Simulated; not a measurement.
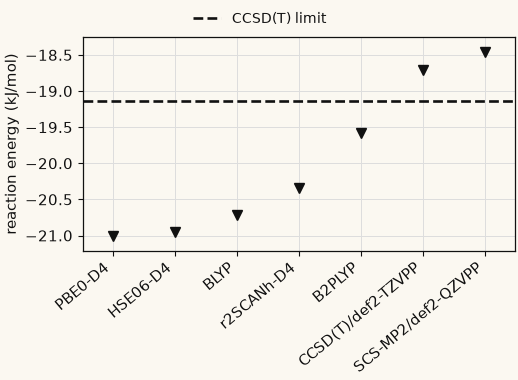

Electronic reaction energy of AlHSCl₂ ([SH][Al]([Cl])[Cl]) + HfH₂S₂Cl₂ ([SH][Hf]([SH])([Cl])[Cl]) → AlH₂S₂Cl ([SH][Al]([SH])[Cl]) + HfHSCl₃ ([SH][Hf]([Cl])([Cl])[Cl]) (SMILES in brackets) at several levels (functionals in def2-TZVPP unless a basis is named), isolated molecules at PBE0-D4 triple-zeta geometries, minima by their frequencies, no zero-point or thermal terms. The line is frozen-core CCSD(T) at the basis limit (MP2 extrapolated from triple and quadruple zeta, plus CCSD(T) less MP2 in a smaller set). B2PLYP holds a correlation term that converges slowly with the basis, so part of the distance to the limit is basis error. No dispersion term is added to BLYP and B2PLYP. The distance of CCSD(T)/def2-TZVPP and SCS-MP2/def2-QZVPP to the limit includes basis error. Core potentials past Kr.

Question: What do zero-point energy and temperature add?

Answer: Zero-point change 0.8 kJ/mol; at 298.15 K and 1 bar the CCSD(T) limit plus thermal terms gives an enthalpy of reaction of −18.4 and a free energy of −16.4 kJ/mol (harmonic PBE0-D4 modes, ideal gas).

Question: Give the values.

Answer:
```csv
level,kJ/mol,less CCSD(T) limit
PBE0-D4,−21.0,−1.9
HSE06-D4,−21.0,−1.8
BLYP,−20.7,−1.6
r2SCANh-D4,−20.3,−1.2
B2PLYP,−19.6,−0.4
CCSD(T)/def2-TZVPP,−18.7,0.4
SCS-MP2/def2-QZVPP,−18.5,0.7
CCSD(T) limit,−19.1,0.0
```

Caveats: outer-core shells are correlated without core-valence functions, which makes the correlated values less sure; spin-orbit coupling is left out, and with Hf it can shift these values.
